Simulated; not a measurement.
# HfN: one candidate of a structure search

The task: take a trial cell of HfN to zero force and stress.

Program: an electronic-structure code. Level of theory: DFT PBE, scalar-relativistic, plane waves, PAW. These are calculated values, not measurements.

**1. Starting point**

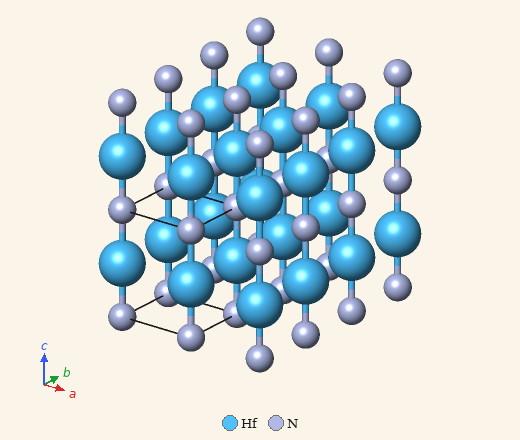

The starting structure, seen slightly off an axis (hafnium blue, nitrogen light blue). 2×3×2 cells are drawn. Atoms on the faces are drawn again on the opposite ones.

Structure file:

```cif
data_structure
_symmetry_space_group_name_H-M 'P6/mmm'
_symmetry_Int_Tables_number 191
_cell_length_a 3.3118
_cell_length_b 3.3118
_cell_length_c 3.1493
_cell_angle_alpha 90.000
_cell_angle_beta 90.000
_cell_angle_gamma 120.000
_cell_volume 29.91
loop_
_atom_site_label
_atom_site_type_symbol
_atom_site_symmetry_multiplicity
_atom_site_Wyckoff_symbol
_atom_site_fract_x
_atom_site_fract_y
_atom_site_fract_z
_atom_site_occupancy
Hf1 Hf 1 b 0.00000 0.00000 0.50000 1
N1 N 1 a 0.00000 0.00000 0.00000 1
```

The cell is invented: random cell by space group and Wyckoff sites (P6/mmm, No. 191). Lengths come from tabulated atomic sizes and are only a guess.

**2. The guess as it stands, on a coarse mesh**

File input.yaml:

```yaml
crystal:
  lattice:
    - [3.31181003, 0.0, 0.0]
    - [-1.65590501, 2.86811162, 0.0]
    - [0.0, 0.0, 3.14928796]
  atoms:
    - { symbol: Hf, position: [0.0, 0.0, 0.5] }
    - { symbol: "N", position: [0.0, 0.0, 0.0] }
basis:
  ecutwfc: 420
kpoints:
  mp_grid: { grid: [6, 6, 6] }
hamiltonian:
  xc: pbe
scf:
  occupations: { method: gaussian, width: 0.1 }
  lower_state_search: "off"
output:
  forces: true
  stress: true
  eigenvalues: true
```

Started as:

```console
$ dft run input.yaml --threads 1 --pin off --max-ram 2048MiB --backend cpu --events-out ev --progress --plain --runs-dir out
```

Log, shortened:

```text
[...]
SCF converged after 7 iterations
Free energy (F): -16098.092497 eV
[...]
E sigma→0 (E₀):  -16098.090387 eV
Entropy (-TS):   -0.004220 eV (-2.110 meV/atom)
Fermi energy:    16.799014 eV
[...]
--- Forces (eV/Å), atoms counted from 1 ---
  atom   1  Hf     0.00000000     0.00000000     0.00000000
  atom   2  N      0.00000000     0.00000000     0.00000000
[...]
--- Stress (GPa, compression-positive) ---
        1.409366       0.000000      -0.000000
        0.000000       1.409366       0.000000
       -0.000000       0.000000     330.641914
  P = ⅓ Tr σ = 111.1535 GPa (1111.535 kbar)
--- Band table (eV; the first three rows and the last of 28) ---
  k-point 0: bands = ["-45.4872", "-16.7194", "-13.7501", "-13.7501", "-0.8753", "4.2633", "4.4225", "4.4225", "4.8308", "4.8308", "4.9360", "4.9951", "11.5410", "14.3079", "14.3079", "17.9480", "17.9480", "20.2102", "20.2102", "21.7196"]
[...]
```

It took 0.71 s on 1 thread of Intel Xeon 6975P-C (Granite Rapids), shared host; peak memory 0.35 GiB.

Read-out: pressure 111.2 GPa, largest force 0.00 eV/Å, gap on this mesh none (metal). A guess like this is first relaxed loosely on the coarse mesh.

**3. A loose first relaxation**

Edit input.yaml of step 2 so:

```diff
@@ -21 +21,6 @@
   eigenvalues: true
+relax:
+  adjacent_minimum: "off"
+  f_tol: 0.04
+  max_steps: 70
+  cell: { stress_tol: 0.4 }
```

Started as:

```console
$ dft run input.yaml --threads 1 --pin off --max-ram 2048MiB --backend cpu --events-out ev --progress --plain --runs-dir out
```

Log:

```text
Warning: RAYON_NUM_THREADS=1 ignored (pool sized by the plan → 1); use --threads N
Engine: dft, x86_64-unknown-linux-gnu
Pseudopotentials: kind: paw
Pseudopotential: Hf, paw, valence charge 26, recommended cutoff 420 eV (normal), Hf.paw
Pseudopotential: N, paw, valence charge 5, recommended cutoff 420 eV (normal), N.paw
Functional definition: PBE
  parameter kappa = 0.804
  parameter beta = 0.06672455060314922
  exchange = pbe_x(kappa = kappa, mu = beta*pi^2/3)
  correlation = pbe_c(beta = beta)
Crystal: 2 atoms, lattice volume = 29.914 Å³
Basis set: ecut = 420 eV, 599 PW (Γ), exchange–correlation on 48×48×48 points (8 copies of the dense FFT grid, shifted against one another)
Bands: 20, of which v1, the nominal top of the filled ones, is band 16 counted from 1 (15 counted from 0)
Symmetry: 24 space group operations
Space group: P6/mmm (ITA 191), of the structure as read, at distance tolerance 3.1e-5 Å
k-points: 28 of 216
Non-local potential: Hf, projectors of the file, l = 0: 3, l = 1: 2, l = 2: 2, l = 3: 3
Non-local potential: N, projectors of the file, l = 0: 2, l = 1: 2, l = 2: 1
PAW form: soft (Blöchl's): semilocal exchange-correlation on the pseudo side does not see the compensation charge
PAW one-centre angular grid: Hf, 590 points (default); XC on 64 Gauss nodes
PAW one-centre angular grid: N, 110 points (default); XC on 64 Gauss nodes
Initial density: superposition of atomic densities (neutral atoms: chi_scale 0, normalization atom), corrected by the library's trained network
Initial wavefunctions: pseudopotential atomic-orbital guess
Functional: x = pbe(κ = 0.804, μ = 0.2195149727645171), c = pbe(β = 0.06672455060314922)
SCF iter   1: F=—  HF=-16098.157244 eV  |F-HF|=—  |Δ(HF+E_count)|=         —  Δρ=4.95e-2  dr2=4.40e-1  ethr=1.77e-3  ⟨swp⟩=5.1  Hψ=2497  notcnv=0
preconditioner: auto → none  [insulator: Δε(μ)=0.392 eV  Ē_g=18.776 eV  σ=0.100 eV  W_gap=0.56  n_scr=8 (ndim 8)  ℏωp=36.6 eV  f_vac=0.000  D(μ)=0.78/eV (n_scr^D=2)  ε∞_Penn≈4.8]
SCF iter   2: F=—  HF=-16098.091767 eV  |F-HF|=—  |Δ(HF+E_count)|=   6.55e-2  Δρ=1.72e-2  dr2=6.57e-2  ethr=1.42e-3  ⟨swp⟩=2.4  Hψ=1182  notcnv=0  defer=14
SCF iter   3: F=—  HF=-16098.085873 eV  |F-HF|=—  |Δ(HF+E_count)|=   5.89e-3  Δρ=9.20e-3  dr2=1.10e-2  ethr=2.12e-4  ⟨swp⟩=2.0  Hψ=1037  notcnv=0  defer=14
SCF iter   4: F=—  HF=-16098.092159 eV  |F-HF|=—  |Δ(HF+E_count)|=   6.29e-3  Δρ=3.14e-3  dr2=1.47e-3  ethr=3.56e-5  ⟨swp⟩=2.1  Hψ=928  notcnv=0  defer=12
SCF iter   5: F=—  HF=-16098.092437 eV  |F-HF|=—  |Δ(HF+E_count)|=   2.78e-4  Δρ=6.16e-4  dr2=4.47e-5  ethr=4.74e-6  ⟨swp⟩=2.0  Hψ=978  notcnv=0  defer=12
SCF iter   6: F=—  HF=-16098.092496 eV  |F-HF|=—  |Δ(HF+E_count)|=   5.88e-5  Δρ=6.93e-5  dr2=5.62e-7  ethr=1.44e-7  ⟨swp⟩=2.2  Hψ=996  notcnv=0  defer=12
SCF iter   7: F=-16098.092497 eV  HF=-16098.092497 eV  |F-HF|=6.98e-9  |Δ(HF+E_count)|=   7.25e-7  Δρ=9.98e-6  dr2=6.79e-9  ethr=3.23e-10  ⟨swp⟩=7.6  Hψ=2743  notcnv=0
SCF 1 converged in 7 iterations: F = -16098.092497 eV  dr2 = 6.79e-9
relax step   1: F+E_penalty+E_count = -16098.09249672 eV  Δ(F+E_penalty+E_count) = +0.000e0 eV  max|allowed force component| = 8.217e-33 eV/Å  Δτ_max = 0.0000 Å  P = +111.154 GPa  Ω = 29.914 Å³  (7 SCF iters, dr2 threshold 1.00e-7 eV, accepted)
Crystal: 2 atoms, lattice volume = 31.393 Å³
Basis set: ecut = 420 eV, 635 PW (Γ), exchange–correlation on 48×48×48 points (8 copies of the dense FFT grid, shifted against one another)
Initial density: handed on by an earlier stage of this run
Initial wavefunctions: those handed on with the density
iter 1 solved again at ethr=1.03e-3 eV; its pass at ethr=3.10e-3 eV (dr2=3.18e-1 eV) is discarded
SCF iter   1: F=—  HF=-16100.596341 eV  |F-HF|=—  |Δ(HF+E_count)|=         —  Δρ=3.24e-2  dr2=3.19e-1  ethr=1.03e-3  ⟨swp⟩=1.0  Hψ=3143  notcnv=0
preconditioner: auto → LDOS  [metal: Δε(μ)=0.087 eV  Ē_g=18.260 eV  σ=0.100 eV  W_gap=0.45  n_scr=8 (ndim 8)  ℏωp=35.7 eV  f_vac=0.017  D(μ)=0.73/eV (n_scr^D=2)  β→1.0]
SCF iter   2: F=—  HF=-16100.604381 eV  |F-HF|=—  |Δ(HF+E_count)|=   8.04e-3  Δρ=3.94e-2  dr2=4.52e-1  ethr=1.03e-3  ⟨swp⟩=3.1  Hψ=1126  notcnv=0
preconditioner: auto → none  [insulator: Δε(μ)=0.144 eV  Ē_g=18.145 eV  σ=0.100 eV  W_gap=0.59  n_scr=8 (ndim 8)  ℏωp=35.7 eV  f_vac=0.006  D(μ)=1.72/eV (n_scr^D=20)  ε∞_Penn≈4.9  β→0.5]
SCF iter   3: F=—  HF=-16100.506554 eV  |F-HF|=—  |Δ(HF+E_count)|=   9.78e-2  Δρ=3.63e-3  dr2=2.80e-3  ethr=1.03e-3  ⟨swp⟩=2.3  Hψ=1110  notcnv=0  defer=7
SCF iter   4: F=—  HF=-16100.506057 eV  |F-HF|=—  |Δ(HF+E_count)|=   4.97e-4  Δρ=1.51e-3  dr2=4.56e-4  ethr=9.03e-6  ⟨swp⟩=2.0  Hψ=915  notcnv=0  defer=7
SCF iter   5: F=—  HF=-16100.506173 eV  |F-HF|=—  |Δ(HF+E_count)|=   1.16e-4  Δρ=8.52e-4  dr2=1.81e-4  ethr=1.47e-6  ⟨swp⟩=2.0  Hψ=984  notcnv=0  defer=7
SCF iter   6: F=—  HF=-16100.506028 eV  |F-HF|=—  |Δ(HF+E_count)|=   1.45e-4  Δρ=3.21e-4  dr2=3.43e-5  ethr=5.84e-7  ⟨swp⟩=2.0  Hψ=982  notcnv=0  defer=7
SCF iter   7: F=—  HF=-16100.506041 eV  |F-HF|=—  |Δ(HF+E_count)|=   1.26e-5  Δρ=1.10e-4  dr2=3.54e-6  ethr=1.11e-7  ⟨swp⟩=1.9  Hψ=698  notcnv=0  defer=6
SCF iter   8: F=—  HF=-16100.506040 eV  |F-HF|=—  |Δ(HF+E_count)|=   7.57e-7  Δρ=4.16e-5  dr2=4.69e-7  ethr=1.14e-8  ⟨swp⟩=1.8  Hψ=637  notcnv=0  defer=6
SCF iter   9: F=-16100.506040 eV  HF=-16100.506040 eV  |F-HF|=7.05e-8  |Δ(HF+E_count)|=   9.12e-8  Δρ=1.74e-5  dr2=8.45e-8  ethr=6.45e-10  ⟨swp⟩=6.2  Hψ=2465  notcnv=0
SCF 2 converged in 9 iterations: F = -16100.506040 eV  dr2 = 8.45e-8
relax step   2: F+E_penalty+E_count = -16100.50603973 eV  Δ(F+E_penalty+E_count) = -2.414e0 eV  max|allowed force component| = 8.217e-33 eV/Å  Δτ_max = 0.0000 Å  P = +71.103 GPa  Ω = 31.393 Å³  energy of the carried Pulay correction = -1.064e-2 eV  (9 SCF iters, dr2 threshold 2.00e-7 eV, accepted)
Crystal: 2 atoms, lattice volume = 32.956 Å³
iter 1 solved again at ethr=3.68e-4 eV; its pass at ethr=3.10e-3 eV (dr2=1.14e-1 eV) is discarded
SCF iter   1: F=—  HF=-16102.109590 eV  |F-HF|=—  |Δ(HF+E_count)|=         —  Δρ=2.09e-2  dr2=1.14e-1  ethr=3.68e-4  ⟨swp⟩=1.5  Hψ=3210  notcnv=0
preconditioner: auto → LDOS  [metal: Δε(μ)=0.073 eV  Ē_g=17.818 eV  σ=0.100 eV  W_gap=0.38  n_scr=8 (ndim 8)  ℏωp=34.8 eV  f_vac=0.021  D(μ)=1.42/eV (n_scr^D=8)  β→1.0]
SCF iter   2: F=—  HF=-16102.079494 eV  |F-HF|=—  |Δ(HF+E_count)|=   3.01e-2  Δρ=1.10e-2  dr2=1.04e-2  ethr=3.67e-4  ⟨swp⟩=2.2  Hψ=989  notcnv=0
SCF iter   3: F=—  HF=-16102.080880 eV  |F-HF|=—  |Δ(HF+E_count)|=   1.39e-3  Δρ=4.94e-3  dr2=7.02e-3  ethr=3.36e-5  ⟨swp⟩=2.0  Hψ=1097  notcnv=0
SCF iter   4: F=—  HF=-16102.080831 eV  |F-HF|=—  |Δ(HF+E_count)|=   4.85e-5  Δρ=3.43e-3  dr2=3.04e-3  ethr=2.27e-5  ⟨swp⟩=2.2  Hψ=931  notcnv=0  defer=3
SCF iter   5: F=—  HF=-16102.079402 eV  |F-HF|=—  |Δ(HF+E_count)|=   1.43e-3  Δρ=1.25e-3  dr2=2.76e-4  ethr=9.80e-6  ⟨swp⟩=2.1  Hψ=919  notcnv=0  defer=2
SCF iter   6: F=—  HF=-16102.079364 eV  |F-HF|=—  |Δ(HF+E_count)|=   3.75e-5  Δρ=2.78e-4  dr2=1.81e-5  ethr=8.89e-7  ⟨swp⟩=2.1  Hψ=936  notcnv=0  defer=1
SCF iter   7: F=—  HF=-16102.079411 eV  |F-HF|=—  |Δ(HF+E_count)|=   4.68e-5  Δρ=4.23e-5  dr2=4.29e-7  ethr=5.84e-8  ⟨swp⟩=2.0  Hψ=934  notcnv=0  defer=1
SCF iter   8: F=-16102.079411 eV  HF=-16102.079411 eV  |F-HF|=5.07e-9  |Δ(HF+E_count)|=   1.05e-7  Δρ=6.59e-6  dr2=4.67e-9  ethr=6.45e-10  ⟨swp⟩=6.9  Hψ=2885  notcnv=0
SCF 3 converged in 8 iterations: F = -16102.079411 eV  dr2 = 4.67e-9
relax step   3: F+E_penalty+E_count = -16102.07941130 eV  Δ(F+E_penalty+E_count) = -1.573e0 eV  max|allowed force component| = 1.798e-31 eV/Å  Δτ_max = 0.0000 Å  P = +47.302 GPa  Ω = 32.956 Å³  energy of the carried Pulay correction = -2.138e-2 eV  (8 SCF iters, dr2 threshold 2.00e-7 eV, accepted)
[... from here on, the SCF cycles and remarks between the steps are left out ...]
relax step   4: F+E_penalty+E_count = -16103.12180169 eV  Δ(F+E_penalty+E_count) = -1.042e0 eV  max|allowed force component| = 3.287e-32 eV/Å  Δτ_max = 0.0000 Å  P = +30.604 GPa  Ω = 35.259 Å³  energy of the carried Pulay correction = -3.519e-2 eV  (9 SCF iters, dr2 threshold 2.00e-7 eV, accepted)
relax step   5: F+E_penalty+E_count = -16103.76131241 eV  Δ(F+E_penalty+E_count) = -6.395e-1 eV  max|allowed force component| = 3.287e-32 eV/Å  Δτ_max = 0.0000 Å  P = +14.983 GPa  Ω = 38.447 Å³  energy of the carried Pulay correction = -5.189e-2 eV  (7 SCF iters, dr2 threshold 2.00e-7 eV, accepted)
relax step   6: F+E_penalty+E_count = -16103.97542129 eV  Δ(F+E_penalty+E_count) = -2.141e-1 eV  max|allowed force component| = 8.474e-33 eV/Å  Δτ_max = 0.0000 Å  P = -0.276 GPa  Ω = 39.935 Å³  energy of the carried Pulay correction = -6.116e-2 eV  (7 SCF iters, dr2 threshold 2.00e-7 eV, accepted)
relax step   7: F+E_penalty+E_count = -16103.97877509 eV  Δ(F+E_penalty+E_count) = -3.354e-3 eV  max|allowed force component| = 3.287e-32 eV/Å  Δτ_max = 0.0000 Å  P = +1.491 GPa  Ω = 38.043 Å³  energy of the carried Pulay correction = -5.398e-2 eV  (8 SCF iters, dr2 threshold 2.00e-7 eV, rejected (line search))
relax step   8: F+E_penalty+E_count = -16103.98115920 eV  Δ(F+E_penalty+E_count) = -5.738e-3 eV  max|allowed force component| = 5.136e-33 eV/Å  Δτ_max = 0.0000 Å  P = +0.028 GPa  Ω = 39.252 Å³  energy of the carried Pulay correction = -5.870e-2 eV  (8 SCF iters, accepted)
relax step   9: F+E_penalty+E_count = -16104.12979029 eV  Δ(F+E_penalty+E_count) = -1.486e-1 eV  max|allowed force component| = 4.109e-33 eV/Å  Δτ_max = 0.0000 Å  P = +2.915 GPa  Ω = 39.252 Å³  stress off target by 6.20e0 GPa  SCF on the basis re-selected at this cell (its energy is not comparable with the rows above)  (7 SCF iters)
relax step  10: F+E_penalty+E_count = -16104.13713248 eV  Δ(F+E_penalty+E_count) = -7.342e-3 eV  max|allowed force component| = 5.958e-32 eV/Å  Δτ_max = 0.0000 Å  P = +0.176 GPa  Ω = 40.305 Å³  energy of the carried Pulay correction = -1.656e-3 eV  (5 SCF iters, dr2 threshold 2.00e-7 eV, accepted)
iter 1 solved again at ethr=9.80e-8 eV; its pass at ethr=3.10e-3 eV (dr2=3.04e-5 eV) is discarded
SCF iter   1: F=—  HF=-16104.138860 eV  |F-HF|=—  |Δ(HF+E_count)|=         —  Δρ=1.09e-4  dr2=1.04e-6  ethr=9.80e-8  ⟨swp⟩=3.0  Hψ=3643  notcnv=0
preconditioner: auto → LDOS  [metal: Δε(μ)=0.057 eV  Ē_g=16.684 eV  σ=0.100 eV  W_gap=0.31  n_scr=8 (ndim 8)  ℏωp=31.5 eV  f_vac=0.023  D(μ)=1.36/eV (n_scr^D=8)  β→1.0]
SCF iter   2: F=—  HF=-16104.138949 eV  |F-HF|=—  |Δ(HF+E_count)|=   8.91e-5  Δρ=6.60e-5  dr2=1.75e-6  ethr=3.36e-9  ⟨swp⟩=3.1  Hψ=1147  notcnv=0
SCF iter   3: F=—  HF=-16104.138947 eV  |F-HF|=—  |Δ(HF+E_count)|=   1.40e-6  Δρ=1.61e-5  dr2=7.60e-8  ethr=3.36e-9  ⟨swp⟩=2.2  Hψ=1007  notcnv=0
SCF iter   4: F=—  HF=-16104.138947 eV  |F-HF|=—  |Δ(HF+E_count)|=   6.40e-8  Δρ=3.05e-6  dr2=2.47e-9  ethr=2.45e-10  ⟨swp⟩=2.0  Hψ=992  notcnv=0
SCF iter   5: F=-16104.138947 eV  HF=-16104.138947 eV  |F-HF|=6.55e-11  |Δ(HF+E_count)|=  7.95e-10  Δρ=6.50e-7  dr2=1.27e-10  ethr=4.13e-12  ⟨swp⟩=4.1  Hψ=1925  notcnv=0
SCF 11 converged in 5 iterations: F = -16104.138947 eV  dr2 = 1.27e-10
relax step  11: F+E_penalty+E_count = -16104.13894713 eV  Δ(F+E_penalty+E_count) = -1.815e-3 eV  max|allowed force component| = 4.109e-32 eV/Å  Δτ_max = 0.0000 Å  P = +0.207 GPa  Ω = 40.305 Å³  stress off target by 2.76e-1 GPa  SCF on the basis re-selected at this cell (its energy is not comparable with the rows above)  (5 SCF iters)
basis re-selected at this cell: Δ(F+E_penalty+E_count) = -1.815e-3 eV, ΔP = +0.031 GPa vs the last step (what re-selecting the basis moved, of the pressure what is left beyond the Pulay correction that the steps carried, after the strain that the cell walked since its last selection, with what the two solves' SCF thresholds leave and, on support functions, any second-order correction that the steps lacked; it is no measure of the basis error at this ecutwfc). This SCF's stress stands 2.76e-1 GPa from its target on what of the cell is left free (relax.cell.stress_tol is 4.00e-1 GPa) and its largest allowed force component is 4.11e-32 eV/Å (relax.f_tol is 4.00e-2 eV/Å): within both
SCF converged after 5 iterations
Free energy (F): -16104.138947 eV
Harris-Foulkes:  -16104.138947 eV  (|F-HF|=6.55e-11)
Internal energy: -16104.132136 eV  (E = F + TS)
E sigma→0 (E₀):  -16104.135541 eV
Entropy (-TS):   -0.006811 eV (-3.406 meV/atom)
Fermi energy:    10.556074 eV
--- Per-component energies (eV) ---
  E_band       = -173.788039
  E_kinetic    = 548.459964
  E_local      = -6653.811561  (includes V_loc(G=0)·N_el)
  E_nonlocal   = -1196.677591
  E_hartree    = 3032.152420
  E_xc         = -357.470216
  E_vxc        = -338.781236  (∫ρ·V_xc dr)
  E_paw        = -7054.925276  (= ΣΔE_a)
  E_vpaw       = 1402.717567  (= ΣTr[D̂ρ^β])
  E_aug_tail   = 0.000090  (compensation charges beyond the density's cutoff)
  E_ewald      = -4421.859964
  E_smearing   = -0.006811  (= −TS)
  E_closure    = 0.000000  (closes the sum)
  Σ components = -16104.138947   (vs F -16104.138947, Δ=0.00e0)
--- Forces (eV/Å), atoms counted from 1 ---
  atom   1  Hf    -0.00000000    -0.00000000     0.00000000
  atom   2  N      0.00000000     0.00000000     0.00000000
  max |Σ_I F_I| component: 4.93e-32 eV/Å
--- Stress (GPa, compression-positive) ---
        0.172708       0.000000      -0.000000
        0.000000       0.172708       0.000000
       -0.000000       0.000000       0.276149
  P = ⅓ Tr σ = 0.2072 GPa (2.072 kbar)
--- Band table (eV; the first three rows and the last of 28) ---
  k-point 0: bands = ["-50.9214", "-19.5965", "-19.5965", "-19.4968", "-2.8109", "-1.0249", "-0.9827", "-0.8558", "-0.8558", "-0.7997", "-0.7645", "-0.7645", "7.2119", "10.5882", "10.9713", "10.9713", "12.5430", "12.5430", "14.9203", "14.9203"]
  k-point 1: bands = ["-50.9212", "-19.5950", "-19.5950", "-19.5260", "-2.4799", "-1.0249", "-0.9827", "-0.8561", "-0.8561", "-0.7603", "-0.7603", "-0.7422", "7.2489", "9.3550", "10.4818", "10.4818", "12.5753", "12.5753", "15.7809", "15.7809"]
  k-point 2: bands = ["-50.9209", "-19.5920", "-19.5920", "-19.5837", "-1.8115", "-1.0248", "-0.9827", "-0.8566", "-0.8566", "-0.7516", "-0.7516", "-0.4557", "6.7401", "7.7588", "9.7898", "9.7898", "12.6412", "12.6412", "16.3255", "17.3495"]
  k-point 27: bands = ["-50.9054", "-19.7811", "-19.7811", "-19.5657", "-1.3651", "-1.0179", "-0.9941", "-0.8519", "-0.8519", "-0.7571", "-0.7571", "0.2504", "6.2840", "7.7959", "7.7959", "11.5574", "11.5574", "15.9385", "17.1397", "17.1397"]
--- Relaxed structure (9 steps of the walk, 8 accepted, 2 SCFs on fresh bases) ---
  F+E_penalty+E_count = -16104.13894713 eV   max|allowed force component| = 4.109e-32 eV/Å   (the final SCF, on the basis selected at the relaxed cell)
  cell:  # Å, volume = 40.3050 Å³
    - [3.425779173531571, -2.986093134069843e-9, -1.5683951736145048e-26]
    - [-1.712889584179753, 2.9668117935270457, 1.5582679250491295e-17]
    - [-7.815466456882068e-34, 1.711033273396519e-17, 3.965608738231039]
  atoms:
    - { symbol: Hf, position: [0.0, 0.0, 0.5000000000000001] }
    - { symbol: N, position: [-1.9916399295796698e-41, -2.1346332451366416e-41, 0.0] }
```

Run time: 9.7 s. Hardware: 1 thread of Intel Xeon 6975P-C (Granite Rapids), shared host; peak memory 0.38 GiB.

The steps of the relaxation:

| step | energy from step 1 (eV/cell) | largest force component (eV/Å) | pressure (GPa) | volume (Å³) |
| --- | --- | --- | --- | --- |
| 1 | 0.0000 | 0.0000 | 111.15 | 29.91 |
| 2 | -2.4135 | 0.0000 | 71.10 | 31.39 |
| 3 | -3.9869 | 0.0000 | 47.30 | 32.96 |
| 4 | -5.0293 | 0.0000 | 30.60 | 35.26 |
| 5 | -5.6688 | 0.0000 | 14.98 | 38.45 |
| 6 | -5.8829 | 0.0000 | -0.28 | 39.94 |
| 7 | -5.8863 | 0.0000 | 1.49 | 38.04 |
| 8 | -5.8887 | 0.0000 | 0.03 | 39.25 |
| 9 | -6.0373 | 0.0000 | 2.91 | 39.25 |
| 10 | -6.0446 | 0.0000 | 0.18 | 40.31 |
| 11 | -6.0464 | 0.0000 | 0.21 | 40.31 |

Step 1 is the start. Steps 9, 11 each repeat the geometry before them on a plane-wave basis chosen anew, so the energy can jump there without any move. Step 7 was tried and not accepted. The walk judges its steps with a correction for the finite basis (Pulay term) that this column leaves out, so accepted steps can climb here and lower ones be refused.

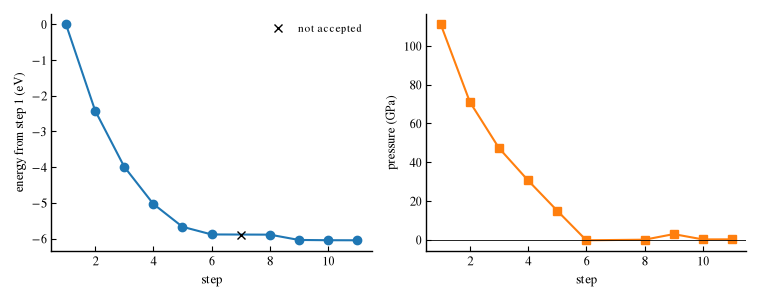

Energy and pressure along the relaxation.

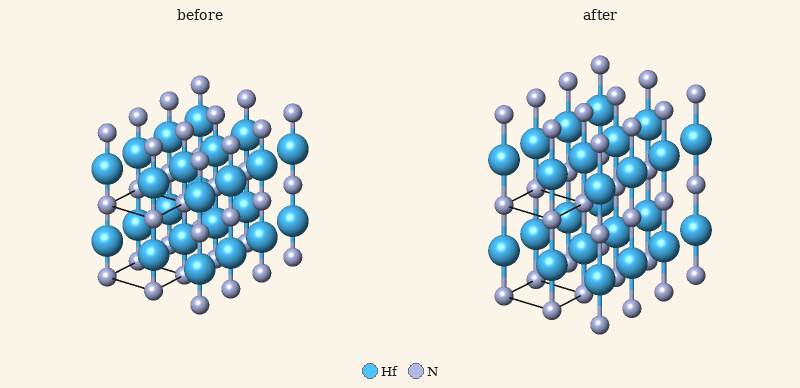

Before and after, at one scale.

|  | before | after | change |
| --- | --- | --- | --- |
| a (Å) | 3.312 | 3.426 | +3.4 % |
| b (Å) | 3.312 | 3.426 | +3.4 % |
| c (Å) | 3.149 | 3.966 | +25.9 % |
| volume (Å³/atom) | 14.96 | 20.15 | +34.7 % |
| shortest distance (Å) | 1.575 | 1.983 | +25.9 % |
| space group (0.01 Å) | P6/mmm | P6/mmm | same |

The run keeps the 24 symmetry operations of the start, so it could not have lowered the symmetry.

[end of part 1 of 2]
